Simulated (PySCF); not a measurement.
```xyz
15
charge 0, multiplicity 1
C    -2.2498   -0.1232    0.4407
O    -1.6871    0.4109   -0.7491
C    -0.9045   -0.4131   -1.4671
S    -1.5051   -1.3652   -2.6329
C     0.5741   -0.3969   -1.1593
O     0.8797    0.5758   -0.2251
Si    2.2677    0.8582    0.5694
H    -2.8506    0.6758    0.8680
H    -2.8831   -0.9857    0.2085
H    -1.4660   -0.4165    1.1453
H     1.1286   -0.2335   -2.0937
H     0.8535   -1.3982   -0.7962
H     2.5877   -0.2800    1.4384
H     3.3818    1.0458   -0.3623
H     1.8688    2.0540    1.2877
```

Geometry: an image of a reaction path computed with GFN2-xTB, not a minimum.

Work out the structure from the coordinates.

Formula C3H8O2SSi. SMILES: `COC(=S)CO[SiH3]`. It has no ring. Among its groups: Si–H bond, Si–O bond. Coordination: 2 C tetrahedral; 2 O bent; 1 C trigonal planar; 1 Si tetrahedral.

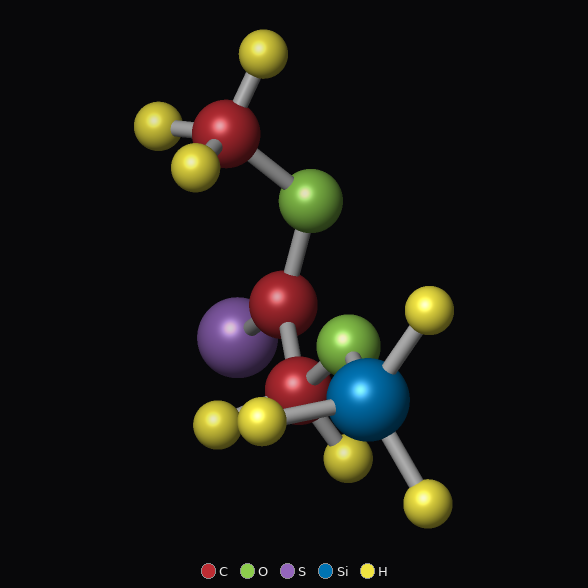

The PBE0/pcSseg-1 NMR shielding run behind this (15 atoms in its input) needed 32 s of wall time on one thread of Arm Neoverse N1, with a peak memory of 0.81 GiB. The host was shared with other jobs.
